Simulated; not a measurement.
**AlNH$_{3}$SCl: energy and gradient calculation**

System: AlNH$_{3}$SCl, SMILES [NH2][Al]([SH])[Cl].
Method: BCCD(T)/LANL2DZ, RHF, core potentials LANL2DZ.

A bond length was changed on purpose from its optimised value. Figures and captions count atoms from 1; the log counts them from 0 in places.

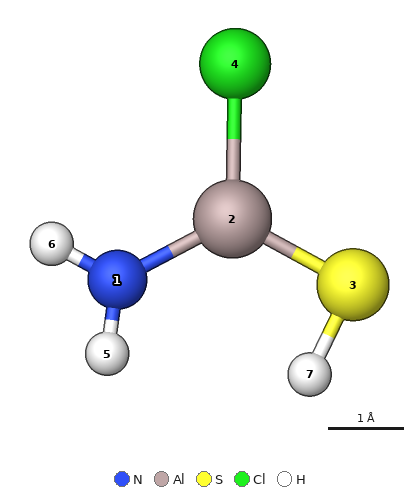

**Figure 1.** The input geometry (ball-and-stick view, seen on its broad side; atoms are numbered from 1 in the order of the input). Sticks mark near contacts. Bond lengths as drawn: Al–Cl 2.09 Å, Al–N 1.75 Å, Al–S 1.85 Å, H–N 1.01 Å and H–S 1.34 Å.

### Summary

```tsv
quantity	value
outcome	converged
total energy	−82.997009 hartree
SCF energy	−82.758103 hartree
MP2 energy	−82.968084 hartree
correlation energy	−0.238906 hartree
(T) correction	−0.004363 hartree
basis functions	39
largest force	11.609 eV/Å
T1 diagnostic	0.011
SCF solution under orbital rotations	stable
hardware	1 thread of AMD EPYC (Zen 3), 128 GiB of memory available, shared host
wall time	3.9 s
peak memory	0.16 GiB
```

### Input
```yaml
crystal:
  periodic: [false, false, false]
  atoms:
    - {symbol: "N", position_ang: [-0.308934, 0.911036, 0.200135]}
    - {symbol: Al, position_ang: [0.099666, -0.739264, -0.230865]}
    - {symbol: S, position_ang: [1.742400, -1.506400, 0.120700]}
    - {symbol: Cl, position_ang: [-1.332334, -1.918664, -1.193565]}
    - {symbol: H, position_ang: [0.297766, 1.566136, 0.663735]}
    - {symbol: H, position_ang: [-1.204534, 1.329436, 0.008235]}
    - {symbol: H, position_ang: [2.216500, -0.387100, 0.696300]}
basis:
  gaussian: {orbitals: LANL2DZ.json}
correlation: {method: bccd_t}
output: {forces: true}
```

Command:
```bash
dft run input.yaml --threads 1 --pin off --max-ram 2610MiB --events-out events.jsonl --progress --plain --runs-dir runs
```

### What the program printed
```
Functional definition: HF
  name "HF"
  exchange = exact_x
  correlation = 0
562 factors; integrals over basis functions are off by at most 6.7e-4 eV
mean field evaluation 1: about -2249.3007 eV, gradient 3.2e1 eV
mean field evaluation 2: about -2249.2908 eV, gradient 3.2e1 eV
mean field evaluation 4: about -2251.9427 eV, gradient 2.4e0 eV
mean field evaluation 8: about -2251.9627 eV, gradient 1.0e-4 eV
mean field evaluation 16: about -2251.9716 eV, gradient 1.1e-1 eV
mean field -2251.96269420 eV, -82.7581025768 hartree, gradient 2.1e-6 eV, S^2 0.000000; 0 other end points of the search recorded, 0 dependent functions left out
1 core orbitals not correlated: weight in the atoms' cores, before any rotation towards them, 1.000 or more for the frozen orbitals, at most 0.000 for the correlated occupied ones
reference -2251.96269420 eV, -82.7581025768 hartree; 12, 12 occupied and 26, 26 virtual orbitals, 562 factors
second order -5.71388335 eV of doubles, -0.00000000 eV of singles
cycle   1  -6.12548692 eV  change   -4.1e-1 eV  update   7.1e-2
cycle   2  -6.33521044 eV  change   -2.1e-1 eV  update   2.2e-2
cycle   3  -6.38316103 eV  change   -4.8e-2 eV  update   1.0e-2
cycle   4  -6.38351879 eV  change   -3.6e-4 eV  update   2.5e-3
cycle   5  -6.38237089 eV  change    1.1e-3 eV  update   9.5e-4
cycle   6  -6.38235598 eV  change    1.5e-5 eV  update   2.8e-4
cycle   7  -6.38227110 eV  change    8.5e-5 eV  update   8.0e-5
cycle   8  -6.38225854 eV  change    1.3e-5 eV  update   2.3e-5
cycle   9  -6.38226320 eV  change   -4.7e-6 eV  update   6.3e-6
perturbative correction -0.11871334 eV, -0.0043626348 hartree
the calculation of the forces begins
Total energy: -2258.46367074 eV, -82.9970090581 hartree
Atom 0 at    -0.308934     0.911036     0.200135 Å, force    -0.139449     0.228594     0.027931 eV/Å
Atom 1 at     0.099666    -0.739264    -0.230865 Å, force    -9.175815     4.675058    -1.824534 eV/Å
Atom 2 at     1.742400    -1.506400     0.120700 Å, force    10.163635    -5.240302     1.999856 eV/Å
Atom 3 at    -1.332334    -1.918664    -1.193565 Å, force    -1.465414    -0.996438    -0.910271 eV/Å
Atom 4 at     0.297766     1.566136     0.663735 Å, force     0.424482     0.486856     0.334464 eV/Å
Atom 5 at    -1.204534     1.329436     0.008235 Å, force    -0.632561     0.277976    -0.141808 eV/Å
Atom 6 at     2.216500    -0.387100     0.696300 Å, force     0.825121     0.568255     0.514362 eV/Å
Dipole moment:     0.227707     0.778843     0.362713 e Å
```
